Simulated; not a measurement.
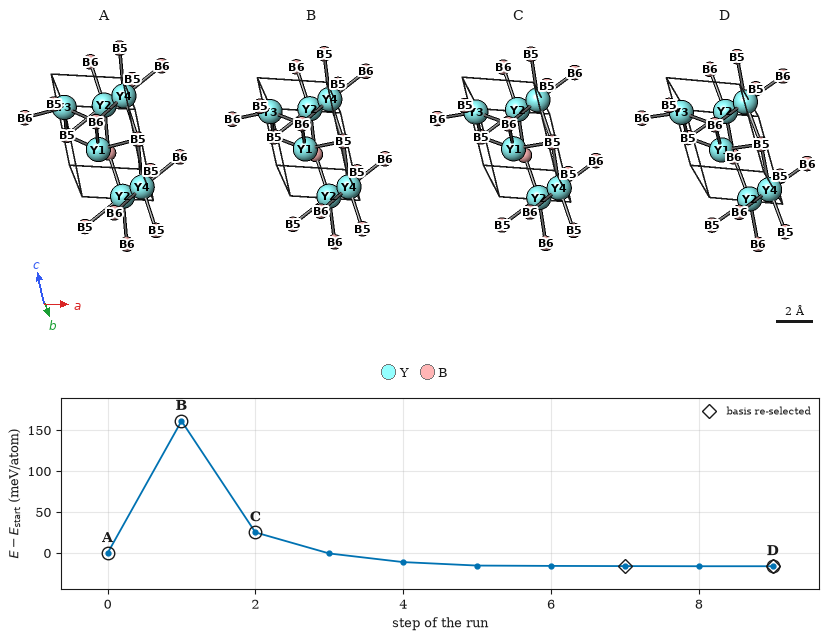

Frames of a relaxation of solid Y₂B (a generated structure, set up in I4/mcm), marked on the history of the run. The picture is a ball-and-stick view of the cell of the calculation, seen from a free direction.

The start is a swapped structure.

Method: DFT, PAW plane waves, PBE. (plane-wave cutoff 420 eV; k-point mesh 6 × 6 × 6; occupations cold; smearing width 0.1289 eV; no spin polarisation; cell and atoms relaxed; force threshold 0.03 eV/Å; at most 80 steps)

### What happens along the run?

The largest moves relative to the cell, 0.14 Å, are those of Y1, Y2, Y3 and Y4. Y3 goes along [−1 −1 −2]. B stays in place. The volume changes by −5.5 %, with a = b = c 5.301 → 5.164 Å (−2.6 %), α 104.9° → 109.1°, β 104.9° → 109.1°, γ 119.1° → 110.3°. Some distances before and after: Y1–Y2 3.405 → 3.100 Å, Y1–Y2 (another image) 3.447 → 3.682 Å, Y1–B5 2.757 → 2.643 Å, Y1–Y3 3.086 → 3.159 Å. Bond angles that change, for instance: B5–Y1–B6 58.3° → 67.9°, B5–Y1–B5 148.1° → 155.4°, B5–Y1–B6 111.9° → 106.6°. The space group stays I4/mcm (No. 140). The energy falls by 16.0 meV per atom in 7 accepted moves (9 points after the start). With the target pressure of 20 GPa, the enthalpy E + pV changes by −145 meV per atom. The largest force component goes from 0.49 to under 0.0001 eV/Å. Pressure: 11.76 GPa at the start and 20.00 GPa at the end. At 2 points the geometry stayed and the basis and grid were re-selected for the new cell (energy shift of 0.2 meV per atom at most each time). Cost: 56 s on 2 threads of Intel(R) Xeon(R) Platinum 8259CL CPU @ 2.50GHz (Skylake/Cascade Lake), on a shared host, peak memory 0.5 GiB. From step 0 to 1: Y atoms move most (0.11 Å), volume −10.1 %, energy +161 meV per atom. From step 1 to 2: Y atoms move most (0.04 Å), volume +4.2 %, energy −136 meV per atom. From step 2 to 9: volume +0.9 %, energy −41.3 meV per atom.

```json
{"step": "0", "E − E(0), meV/atom": "0.00", "largest force component, eV/Å": "0.4937", "pressure, GPa": "11.76", "volume, Å³/atom": "18.705", "note": ""}
{"step": "1", "E − E(0), meV/atom": "161.33", "largest force component, eV/Å": "0.0374", "pressure, GPa": "26.07", "volume, Å³/atom": "16.810", "note": ""}
{"step": "2", "E − E(0), meV/atom": "25.34", "largest force component, eV/Å": "0.1273", "pressure, GPa": "21.44", "volume, Å³/atom": "17.515", "note": ""}
{"step": "3", "E − E(0), meV/atom": "-0.40", "largest force component, eV/Å": "0.0960", "pressure, GPa": "20.53", "volume, Å³/atom": "17.556", "note": ""}
{"step": "4", "E − E(0), meV/atom": "-10.92", "largest force component, eV/Å": "0.0243", "pressure, GPa": "20.32", "volume, Å³/atom": "17.630", "note": ""}
{"step": "5", "E − E(0), meV/atom": "-15.15", "largest force component, eV/Å": "0.0000", "pressure, GPa": "20.03", "volume, Å³/atom": "17.663", "note": ""}
{"step": "6", "E − E(0), meV/atom": "-15.57", "largest force component, eV/Å": "0.0000", "pressure, GPa": "20.00", "volume, Å³/atom": "17.667", "note": ""}
{"step": "7", "E − E(0), meV/atom": "-15.79", "largest force component, eV/Å": "0.0000", "pressure, GPa": "20.01", "volume, Å³/atom": "17.667", "note": "same geometry, new basis"}
{"step": "8", "E − E(0), meV/atom": "-15.96", "largest force component, eV/Å": "0.0000", "pressure, GPa": "20.00", "volume, Å³/atom": "17.668", "note": ""}
{"step": "9", "E − E(0), meV/atom": "-15.97", "largest force component, eV/Å": "0.0000", "pressure, GPa": "20.00", "volume, Å³/atom": "17.668", "note": "same geometry, new basis"}
```
